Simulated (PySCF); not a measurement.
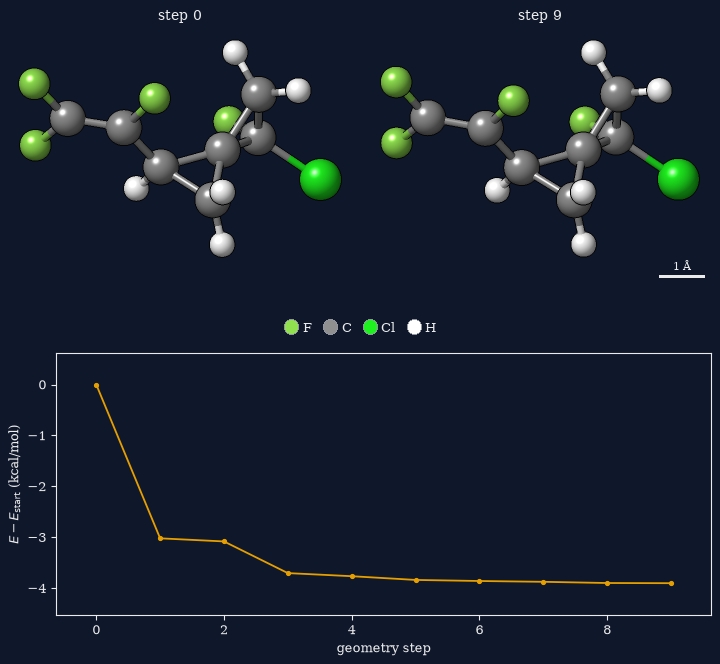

First and last geometry of a relaxation of C7H5ClF4, with the history of the run. The picture is a ball-and-stick view, seen at a tilt.

The start comes from GFN2-xTB. Its atoms were then displaced at random by about 0.01 Å.

Level of theory: PBE0-D3(BJ)/def2-SVP geometry optimisation, gas phase (PySCF 2.14.0, density-fitted response routines). 

### Read the history and describe the run.

It converged. The largest moves after the best rigid fit, 0.10 Å, are those of F atoms. Largest moves by element: F 0.10 Å, C 0.05 Å, Cl 0.05 Å, H 0.05 Å. Near-neighbour distances that change, for instance: C–F 1.379 → 1.337 Å, C–C 1.294 → 1.334 Å, C–H 1.057 → 1.093 Å, C–C 1.486 → 1.461 Å. Bond angles that change, for instance: F–C–C 127.9° → 124.7°, C–C–C 137.2° → 134.7°, F–C–F 110.0° → 112.3°. After 9 geometry steps the energy has fallen by 3.90 kcal/mol. Cost: 100 s on 2 threads of Intel(R) Xeon(R) Platinum 8488C, with other jobs on the host.

```
step  E − E(0), kcal/mol
   0                0.00
   1               -3.02
   2               -3.08
   3               -3.70
   4               -3.77
   5               -3.84
   6               -3.86
   7               -3.88
   8               -3.90
   9               -3.90
```
